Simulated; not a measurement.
# I(V) of Os(0001) / 4.5 Å / 3 layers Re(0001) / 4.5 Å / Os(0001)

Wanted: I(V), the biased transmission and the potential profile of Os(0001) / 4.5 Å / 3 layers Re(0001) / 4.5 Å / Os(0001).

Main program and level: unnamed code; plane-wave DFT, PBE, PAW files; density and current solved under bias between two reservoirs (Landauer), atoms on ideal sites; PAW set soft_1.

## 1. Starting point

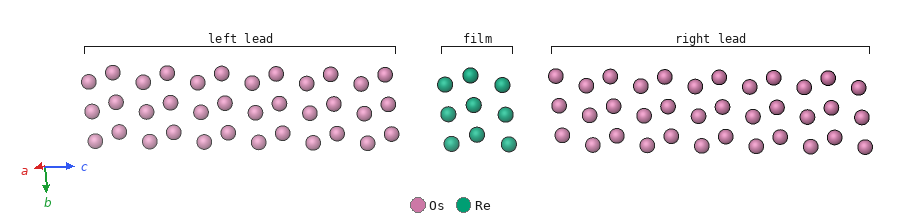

The starting structure, seen from the side, with the c axis across the page (osmium pink, rhenium teal). 1×3×1 cells are drawn.

The cell holds 27 atoms: 24 Os and 3 Re. Cell: a = 2.734 Å, b = 2.734 Å, c = 75.062 Å, α = 90.0°, β = 90.0°, γ = 120.0°. It derives from Os and Re. Regions: left lead, 12 atoms (12 Os); right lead, 12 atoms (12 Os); film, 3 atoms (3 Re). Vacuum lies along c.

## 2. With a voltage probe of 50 meV

The density is solved on a 8×8 mesh with one point along the slab's normal, since vacuum closes the cell; the transmission takes a finer 16×16 mesh, because tunnelling weighs small parts of the zone. The current is taken at 300 K, and the energy step of 0.036 eV resolves that Fermi function; the density is filled with the wider smearing of 0.1 eV, which the coarser mesh needs. The outer part of each lead acts as a reservoir. The middle film gets a voltage probe: a level width of 0.05 eV and a Fermi level of its own, at which no net current enters it.

Input file input.yaml:

```yaml
crystal:
  lattice:
    - [2.7341, 0.0, 0.0]
    - [-1.36705, 2.3678000565, 0.0]
    - [0.0, 0.0, 75.0623987427]
  atoms:
    - { symbol: Os, position: [0.3333333333, 0.6666666667, 0.0932557461] }
    - { symbol: Os, position: [0.6666666667, 0.3333333333, 0.1220298066] }
    - { symbol: Os, position: [0.3333333333, 0.6666666667, 0.150803867] }
    - { symbol: Os, position: [0.6666666667, 0.3333333333, 0.1795779275] }
    - { symbol: Os, position: [0.3333333333, 0.6666666667, 0.208351988] }
    - { symbol: Os, position: [0.6666666667, 0.3333333333, 0.2371260484] }
    - { symbol: Os, position: [0.3333333333, 0.6666666667, 0.2659001089] }
    - { symbol: Os, position: [0.6666666667, 0.3333333333, 0.2946741694] }
    - { symbol: Os, position: [0.3333333333, 0.6666666667, 0.3234482298] }
    - { symbol: Os, position: [0.6666666667, 0.3333333333, 0.3522222903] }
    - { symbol: Os, position: [0.3333333333, 0.6666666667, 0.3809963508] }
    - { symbol: Os, position: [0.6666666667, 0.3333333333, 0.4097704112] }
    - { symbol: Re, position: [0.3333333333, 0.6666666667, 0.4697205337] }
    - { symbol: Re, position: [0.6666666667, 0.3333333333, 0.5] }
    - { symbol: Re, position: [0.3333333333, 0.6666666667, 0.5302794663] }
    - { symbol: Os, position: [0.6666666667, 0.3333333333, 0.5902295888] }
    - { symbol: Os, position: [0.3333333333, 0.6666666667, 0.6190036492] }
    - { symbol: Os, position: [0.6666666667, 0.3333333333, 0.6477777097] }
    - { symbol: Os, position: [0.3333333333, 0.6666666667, 0.6765517702] }
    - { symbol: Os, position: [0.6666666667, 0.3333333333, 0.7053258306] }
    - { symbol: Os, position: [0.3333333333, 0.6666666667, 0.7340998911] }
    - { symbol: Os, position: [0.6666666667, 0.3333333333, 0.7628739516] }
    - { symbol: Os, position: [0.3333333333, 0.6666666667, 0.791648012] }
    - { symbol: Os, position: [0.6666666667, 0.3333333333, 0.8204220725] }
    - { symbol: Os, position: [0.3333333333, 0.6666666667, 0.849196133] }
    - { symbol: Os, position: [0.6666666667, 0.3333333333, 0.8779701934] }
    - { symbol: Os, position: [0.3333333333, 0.6666666667, 0.9067442539] }
kpoints:
  mp_grid: { grid: [8, 8, 1] }
hamiltonian:
  xc: pbe
  pseudopotentials: { kind: paw, paw: { folder: soft_1 } }
scf:
  occupations: { method: fermi_dirac, width: 0.1 }
  max_iter: 80
output:
  current_voltage:
    leads: [[5, 7], [20, 22]]
    bias: [0.5]
    kmesh: [16, 16]
    de: 0.036
    electrode_ends: [11, 15]
    voltage_probe: { sites: [12, 14], broadening: 0.05 }
  write_potential: true
  write_density: true
  volumetric_format: npy
```

Started as:

```
$ dft run input.yaml --threads 4 --pin off --max-ram 15360MiB --backend cpu --events-out ev --progress --plain --runs-dir out
```

Numbers of over 12 decimals in the logs are rounded to 6 here.

The log of the run:

```text
Engine: dft, aarch64-unknown-linux-gnu
Pseudopotentials: kind: paw
Pseudopotential: Os, paw, valence charge 16, recommended cutoff 420 eV (normal), soft_1/Os.paw
Pseudopotential: Re, paw, valence charge 15, recommended cutoff 420 eV (normal), soft_1/Re.paw
Functional definition: PBE
  parameter kappa = 0.804
  parameter beta = 0.066725
  exchange = pbe_x(kappa = kappa, mu = beta*pi^2/3)
  correlation = pbe_c(beta = beta)
Crystal: 27 atoms, lattice volume = 485.939 Å³
Basis set: ecut = 420 eV, 9545 PW (Γ)
Bands: 258, of which v1, the nominal top of the filled ones, is band 215 counted from 1 (214 counted from 0)
Symmetry: 12 space group operations
Space group: P-6m2 (ITA 187), of the structure as read, at distance tolerance 7.9e-5 Å
k-points: 10 of 64 (time reversal used)
Non-local potential: Os, projectors of the file, l = 0: 3, l = 1: 2, l = 2: 2, l = 3: 1
Non-local potential: Re, projectors of the file, l = 0: 3, l = 1: 2, l = 2: 2, l = 3: 1
PAW form: soft (Blöchl's): semilocal exchange-correlation on the pseudo side does not see the compensation charge
PAW one-centre angular grid: Os, 590 points (default); XC on 64 Gauss nodes
PAW one-centre angular grid: Re, 590 points (default); XC on 64 Gauss nodes
Initial wavefunctions: pseudopotential atomic-orbital guess
Functional: x = pbe(κ = 0.804, μ = 0.219515), c = pbe(β = 0.066725)
SCF iter   1: F=—  HF=-305869.091733 eV  |F-HF|=—  |Δ(HF+E_count)|=         —  Δρ=5.59e-2  dr2=5.54e1  ethr=3.10e-3  ⟨swp⟩=7.0  Hψ=9962  notcnv=0  defer=12
preconditioner: auto → LDOS  [metal: Δε(μ)=0.087 eV  Ē_g=6.086 eV  σ=0.100 eV  W_gap=0.21  n_scr=104 (ndim 8)  ℏωp=24.6 eV  f_vac=0.172  D(μ)=16.57/eV (n_scr^D=58)  β→1.0]
SCF iter   2: F=—  HF=-305867.231906 eV  |F-HF|=—  |Δ(HF+E_count)|=    1.86e0  Δρ=4.28e-2  dr2=1.50e1  ethr=3.10e-3  ⟨swp⟩=3.2  Hψ=6278  notcnv=0  defer=28
SCF iter   3: F=—  HF=-305863.594099 eV  |F-HF|=—  |Δ(HF+E_count)|=    3.64e0  Δρ=8.68e-3  dr2=1.36e0  ethr=3.10e-3  ⟨swp⟩=3.3  Hψ=5967  notcnv=0  defer=25
SCF iter   4: F=—  HF=-305863.368780 eV  |F-HF|=—  |Δ(HF+E_count)|=   2.25e-1  Δρ=2.68e-3  dr2=8.56e-2  ethr=3.16e-4  ⟨swp⟩=3.1  Hψ=4818  notcnv=0  defer=29
SCF iter   5: F=—  HF=-305863.350530 eV  |F-HF|=—  |Δ(HF+E_count)|=   1.82e-2  Δρ=7.99e-4  dr2=6.26e-3  ethr=1.99e-5  ⟨swp⟩=2.8  Hψ=4437  notcnv=0  defer=29
SCF iter   6: F=—  HF=-305863.351375 eV  |F-HF|=—  |Δ(HF+E_count)|=   8.45e-4  Δρ=3.93e-4  dr2=2.00e-3  ethr=1.46e-6  ⟨swp⟩=3.0  Hψ=4556  notcnv=0  defer=29
SCF iter   7: F=—  HF=-305863.351606 eV  |F-HF|=—  |Δ(HF+E_count)|=   2.31e-4  Δρ=1.46e-4  dr2=5.90e-4  ethr=4.66e-7  ⟨swp⟩=2.8  Hψ=4102  notcnv=0  defer=29
SCF iter   8: F=—  HF=-305863.351563 eV  |F-HF|=—  |Δ(HF+E_count)|=   4.27e-5  Δρ=6.55e-5  dr2=4.82e-5  ethr=1.38e-7  ⟨swp⟩=2.3  Hψ=3829  notcnv=0  defer=29
SCF iter   9: F=—  HF=-305863.352762 eV  |F-HF|=—  |Δ(HF+E_count)|=   1.20e-3  Δρ=3.39e-5  dr2=1.42e-5  ethr=1.12e-8  ⟨swp⟩=2.8  Hψ=4352  notcnv=0  defer=29
SCF iter  10: F=—  HF=-305863.352764 eV  |F-HF|=—  |Δ(HF+E_count)|=   1.34e-6  Δρ=1.08e-5  dr2=4.42e-6  ethr=3.30e-9  ⟨swp⟩=2.4  Hψ=3759  notcnv=0  defer=29
SCF iter  11: F=—  HF=-305863.352764 eV  |F-HF|=—  |Δ(HF+E_count)|=   3.17e-7  Δρ=5.03e-6  dr2=8.10e-7  ethr=1.03e-9  ⟨swp⟩=2.2  Hψ=3764  notcnv=0  defer=29
SCF iter  12: F=-305863.352764 eV  HF=-305863.352764 eV  |F-HF|=3.70e-8  |Δ(HF+E_count)|=   3.13e-8  Δρ=1.90e-6  dr2=4.76e-8  ethr=2.33e-11  ⟨swp⟩=8.6  Hψ=9385  notcnv=0
SCF 1 converged in 12 iterations: F = -305863.352764 eV  dr2 = 4.76e-8
  greatest PAW one-centre occupation: 1.000 electrons in one spin orbital (limit 2), on the Os atom at site 18 (counted from 0), in its partial waves of l = 0
bias +0 V, iteration  1: dr2 2.33e-1 eV, mean Fermi level 19.0342 eV
bias +0 V, iteration  2: dr2 8.61e-3 eV, mean Fermi level 19.0356 eV
bias +0 V, iteration  3: dr2 1.00e-3 eV, mean Fermi level 19.0363 eV
bias +0 V, iteration  4: dr2 8.49e-5 eV, mean Fermi level 19.0367 eV
bias +0 V, iteration  5: dr2 5.12e-6 eV, mean Fermi level 19.0369 eV
bias +0 V, iteration  6: dr2 3.89e-7 eV, mean Fermi level 19.0370 eV
bias +0 V, iteration  7: dr2 9.51e-8 eV, mean Fermi level 19.0370 eV
transmission: 180 of 1800 steps passed
transmission: 360 of 1800 steps passed
[...]
transmission: 1800 of 1800 steps passed
bias +0.5 V, iteration  1: dr2 4.17e2 eV, mean Fermi level 19.0532 eV
bias +0.5 V, iteration  2: dr2 7.71e1 eV, mean Fermi level 19.0433 eV
bias +0.5 V, iteration  3: dr2 5.93e-1 eV, mean Fermi level 19.0392 eV
bias +0.5 V, iteration  4: dr2 1.70e-2 eV, mean Fermi level 19.0392 eV
bias +0.5 V, iteration  5: dr2 4.78e-4 eV, mean Fermi level 19.0394 eV
bias +0.5 V, iteration  6: dr2 1.02e-4 eV, mean Fermi level 19.0393 eV
bias +0.5 V, iteration  7: dr2 1.07e-5 eV, mean Fermi level 19.0392 eV
bias +0.5 V, iteration  8: dr2 4.87e-7 eV, mean Fermi level 19.0392 eV
bias +0.5 V, iteration  9: dr2 2.25e-8 eV, mean Fermi level 19.0392 eV
transmission: 180 of 1800 steps passed
transmission: 360 of 1800 steps passed
[...]
transmission: 1800 of 1800 steps passed
bias +0.5 V, iteration  1: dr2 5.72e-1 eV, mean Fermi level 19.0446 eV
bias +0.5 V, iteration  2: dr2 2.18e-2 eV, mean Fermi level 19.0437 eV
bias +0.5 V, iteration  3: dr2 3.41e-4 eV, mean Fermi level 19.0436 eV
bias +0.5 V, iteration  4: dr2 1.56e-5 eV, mean Fermi level 19.0436 eV
bias +0.5 V, iteration  5: dr2 1.10e-6 eV, mean Fermi level 19.0436 eV
bias +0.5 V, iteration  6: dr2 1.92e-7 eV, mean Fermi level 19.0436 eV
bias +0.5 V, iteration  7: dr2 2.80e-8 eV, mean Fermi level 19.0436 eV
transmission: 180 of 1800 steps passed
transmission: 360 of 1800 steps passed
[...]
transmission: 1800 of 1800 steps passed
bias +0.5 V, iteration  1: dr2 1.76e-1 eV, mean Fermi level 19.0406 eV
bias +0.5 V, iteration  2: dr2 1.13e-2 eV, mean Fermi level 19.0411 eV
bias +0.5 V, iteration  3: dr2 5.87e-4 eV, mean Fermi level 19.0412 eV
bias +0.5 V, iteration  4: dr2 2.26e-5 eV, mean Fermi level 19.0413 eV
bias +0.5 V, iteration  5: dr2 1.02e-6 eV, mean Fermi level 19.0413 eV
bias +0.5 V, iteration  6: dr2 7.36e-7 eV, mean Fermi level 19.0413 eV
bias +0.5 V, iteration  7: dr2 2.40e-8 eV, mean Fermi level 19.0413 eV
transmission: 180 of 1800 steps passed
transmission: 360 of 1800 steps passed
[...]
transmission: 1800 of 1800 steps passed
WARN: The output density's exchange-correlation potential varies sharply where the density is thin. Do not read a vacuum level from v_tot or v_xc, or from such a field of the output density. On a cell that repeats whose density bears no net charge and no dipole along the vacuum's axis use v_es (v_loc + v_h of the components); under efield.dipole_correction with no amplitude use v_es + v_field, which holds any externa [...]
SCF converged after 12 iterations
Free energy (F): -305863.352764 eV
Harris-Foulkes:  -305863.352764 eV  (|F-HF|=3.70e-8)
Internal energy: -305862.711955 eV  (E = F + TS)
E sigma→0 (E₀):  -305863.032359 eV
Entropy (-TS):   -0.640809 eV (-23.734 meV/atom)
Fermi energy:    19.028145 eV
--- Per-component energies (eV) ---
  E_band       = -4633.408712
  E_kinetic    = 13358.760236
  E_local      = -596673.746789  (includes V_loc(G=0)·N_el)
  E_nonlocal   = 4951.632196
  E_hartree    = 293472.414805
  E_xc         = -6673.686696
  E_vxc        = -6768.079790  (∫ρ·V_xc dr)
  E_paw        = -243245.226502  (= ΣΔE_a)
  E_vpaw       = -6446.834659  (= ΣTr[D̂ρ^β])
  E_aug_tail   = 0.010688  (compensation charges beyond the density's cutoff)
  E_ewald      = 228947.130109
  E_smearing   = -0.640809  (= −TS)
  E_closure    = -0.000000  (closes the sum)
  Σ components = -305863.352764   (vs F -305863.352764, Δ=0.00e0)
--- Band table (eV; the first three rows and the last of 10) ---
  k-point 0: bands = [... 211 lower, 17.6487, 17.6487, 17.9527, 17.9669, 17.9669, 17.9669, 17.9669, 17.9739, ... 39 higher]
  k-point 1: bands = [... 211 lower, 17.5125, 17.5454, 17.6632, 17.6662, 17.6854, 17.8223, 17.8307, 17.8307, ... 39 higher]
  k-point 2: bands = [... 211 lower, 18.2915, 18.3102, 18.3616, 18.3813, 18.3952, 18.5911, 18.5911, 18.6016, ... 39 higher]
  k-point 9: bands = [... 211 lower, 19.9874, 19.9876, 20.0136, 20.0138, 20.3900, 20.3900, 20.4391, 20.4391, ... 39 higher]
--- Current–voltage curve ---
  leads      : [5, 7] from 7.00 to 30.76 and [20, 22] from 44.30 to 68.06 Å, reservoirs outside 22.12 and 52.94
  electrodes : end at 30.76 and 44.30 Å
  density    : 286 bands, filled at a thermal energy of 1.000e-1 eV; current at 300 K
  bias (V)   current (A)   every other point   every other energy   edges, levels   drop (V)   electrons moved   misfit (meV)   iterations
        +0      0.0000e0            0.0000e0             0.0000e0        0.0000e0     +0.000            0.00e0           67.0   7
      +0.5     3.0044e-6           4.1999e-6            3.0251e-6       1.4181e-9     +0.453           3.00e-3           80.1   23
  At 0 V the conductance is 5.9190e-6 S, 9.1430e13 S/m².
```

Run time: 15 min. Hardware: 4 threads of Arm Neoverse V1, shared host; peak memory 3.4 GiB; 48 min of CPU time.

This step gave:

```
free energy                               : -305863.3528 eV
energy at zero smearing                   : -305863.0324 eV
Fermi energy                              : 19.03 eV
conductance at 0 V                        : 9.14e13 S/m²
conductance at 0 V per cell               : 0.07639 G₀
current at 0.5 V                          : 3.00e-6 A
voltage drop at 0.5 V                     : 0.4526 V
cell area                                 : 6.474 Å²
I/V at the lowest positive bias, per cell : 0.07755 G₀
```

Cell area 6.474 Å². Current through one cell, I against bias:

| bias (V) | current through one cell, I (μA) |
| --- | --- |
| 0.000 | 0 |
| 0.500 | 3.00 |

Curves for up to five of the biases; the window between the two Fermi levels is ±V/2. Transmission per spin, zone mean against energy, zero at the mean Fermi level; read off at these points:

| energy (eV) | 0 V | 0.5 V |
| --- | --- | --- |
| -0.540 | - | 0.0395 |
| -0.468 | - | 0.0408 |
| -0.360 | - | 0.0494 |
| -0.288 | 0.0535 | 0.0410 |
| -0.216 | 0.0513 | 0.0435 |
| -0.108 | 0.0469 | 0.0427 |
| -0.036 | 0.0501 | 0.0490 |
| 0.000 | 0.0485 | 0.0470 |
| 0.036 | 0.0454 | 0.0429 |
| 0.108 | 0.0387 | 0.0388 |
| 0.216 | 0.0393 | 0.0425 |
| 0.252 | 0.0503 | 0.0399 |
| 0.288 | 0.0403 | 0.0399 |
| 0.360 | - | 0.0407 |
| 0.468 | - | 0.0367 |
| 0.540 | - | 0.0311 |

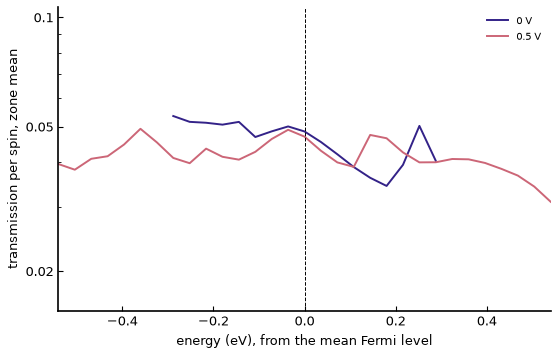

Transmission per spin, zone mean against energy.

Table of open channels of the leads at 0 V, zone mean by energy, zero at the Fermi level:

| energy (eV) | channels left | channels right |
| --- | --- | --- |
| -0.288 | 1.31 | 1.31 |
| -0.252 | 1.34 | 1.34 |
| -0.216 | 1.34 | 1.34 |
| -0.180 | 1.24 | 1.24 |
| -0.144 | 1.24 | 1.24 |
| -0.108 | 1.24 | 1.24 |
| -0.072 | 1.20 | 1.20 |
| -0.036 | 1.20 | 1.20 |
| 0.000 | 1.20 | 1.20 |
| 0.036 | 1.19 | 1.19 |
| 0.072 | 1.21 | 1.21 |
| 0.108 | 1.21 | 1.21 |
| 0.144 | 1.17 | 1.17 |
| 0.180 | 1.17 | 1.17 |
| 0.216 | 1.14 | 1.14 |
| 0.252 | 1.12 | 1.12 |
| 0.288 | 1.14 | 1.14 |

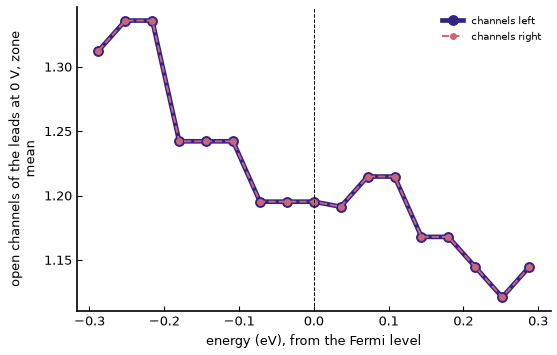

Open channels of the leads at 0 V, zone mean against energy.

The Hartree potential energy less that at 0 V, planar mean, 0.5 V by z:

| z (Å) | Hartree potential energy less that at 0 V, planar mean, 0.5 V (eV) |
| --- | --- |
| 0 | 0.00272 |
| 10 | 0.255 |
| 20 | 0.233 |
| 30 | 0.210 |
| 40 | -0.0109 |
| 50 | -0.226 |
| 60 | -0.237 |
| 70 | -0.229 |

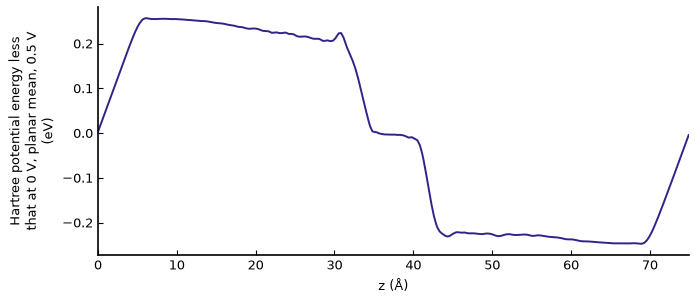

Hartree potential energy less that at 0 V, planar mean, 0.5 V, plotted against z.

The biased cycles converged, and the potential of a lead differs from one period to the next by at most 80 meV, more than the few hundredths of an eV wanted.

By hand: at 0.5 V the transmission averages 0.0437 per spin between −V/2 and V/2, so I ≈ G0 T V = 7.748×10⁻⁵ S × 0.0437 × 0.5 V = 1.7e-6 A, against 3.0e-6 A from the program's sum. The listed transmission is the coherent part alone; the rest of the current passes by way of the voltage probe.

[end of part 1 of 2]

[Logs are printed without paths, hosts, clocks, repeated set-up lines and the standing remarks that a program may print on its own settings, such as how far it seeks lower states.]

[Hosts, paths, dates, database ids (printed as entryN), source tags and the programs' standing remarks are cut or masked in the printed files.]
